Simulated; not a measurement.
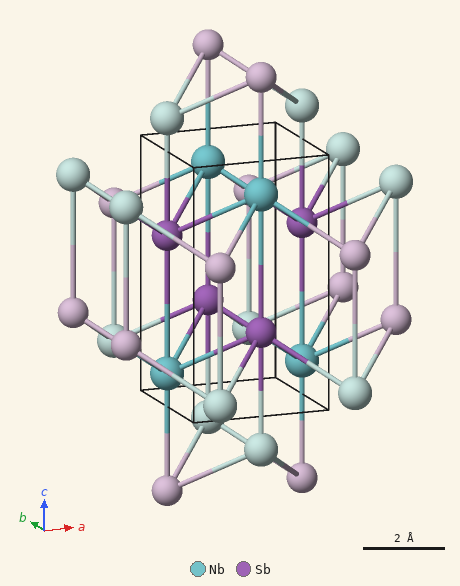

This ball-and-stick model is shown slightly off an axis. The lines enclose the conventional unit cell; boundary atoms appear with their images. Every bond is drawn to its end, so some atoms lie outside the box, in fainter colours. Cell: a = 3.59 Å, b = 3.59 Å, c = 6.51 Å, α = 90.00°, β = 90.00°, γ = 90.00°.

The starting point was a random cell made by a generator, so it need not be a real form of the compound. Earlier steps of the study may have refined or changed the cell and positions. An electronic-structure calculation with the program was run on it.

### Notes on the structure:

The structure is one of NbSb. The symmetry is that of P4/nmm (No. 129), on a primitive tetragonal lattice. There are 4 atoms in the cell: 2 Nb, 2 Sb. About every Sb there are six Nb at about 2.9 to 3.5 Å. Not all metal-metal contacts are counted. The bonds build a three-dimensional framework.

Setup: unnamed code, DFT PBE, scalar-relativistic, plane waves, PAW; a cutoff energy of 420 eV, a 14×14×8 grid in reciprocal space, Gaussian smearing of 0.1 eV, no spin polarisation.

### Is the electronic structure metallic or gapped?

A metal: bands cross the Fermi level.

### What does a Bader analysis give?

Nb +0.56 e; Sb -0.56 e.

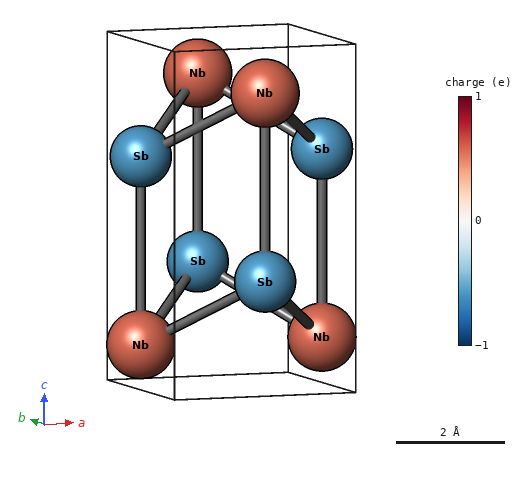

The atoms coloured by those charges. The run's cell of 4 atoms is drawn.

### Can this geometry be taken as optimised?

Yes. The largest force is 0.01 eV/Å. The pressure is 0.0 GPa, close to zero.

The PBE single point behind this (4 atoms in its input) took 1.9 min (wall time) on one thread of Arm Neoverse V1, with a peak memory of 0.78 GiB. Launch command: `dft run input.yaml --threads 1 --pin off --max-ram 2048MiB --backend cpu --events-out ev --progress --plain --runs-dir out`. The host was shared, so the time is rough. The program was a development build.
